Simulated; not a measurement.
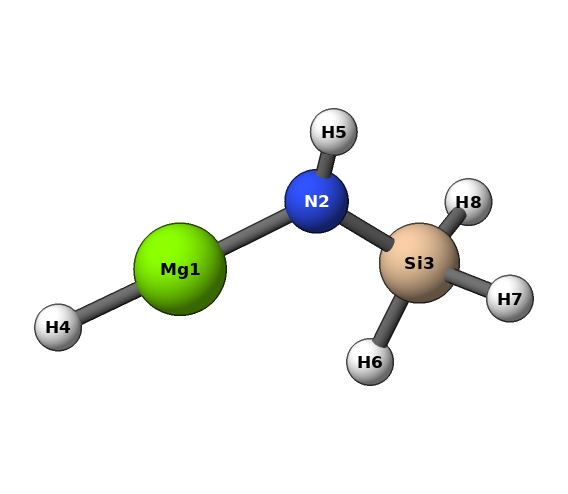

The questions are on Mulliken charges. The computed structure is the end point of a PBE0-D4/def2-TZVP optimisation. No frequency run is at hand to confirm it as a minimum. Properties computed with RKS PBE0-D4/def2-TZVP.

List the Mulliken charges.

| atom | value (e) |
| --- | --- |
| Mg1 | 0.57 |
| N2 | −0.76 |
| Si3 | 0.25 |
| H4 | −0.12 |
| H5 | 0.22 |
| H6 | −0.07 |
| H7 | −0.05 |
| H8 | −0.05 |

Mulliken values depend strongly on the basis set and can even reverse the polarity of a bond.

Run time: the PBE0-D4/def2-TZVP run behind this (8 atoms in its input) took 25 s (wall time) on 2 threads of Arm Neoverse V1. The host was shared, so the time is rough. The program was a development build.
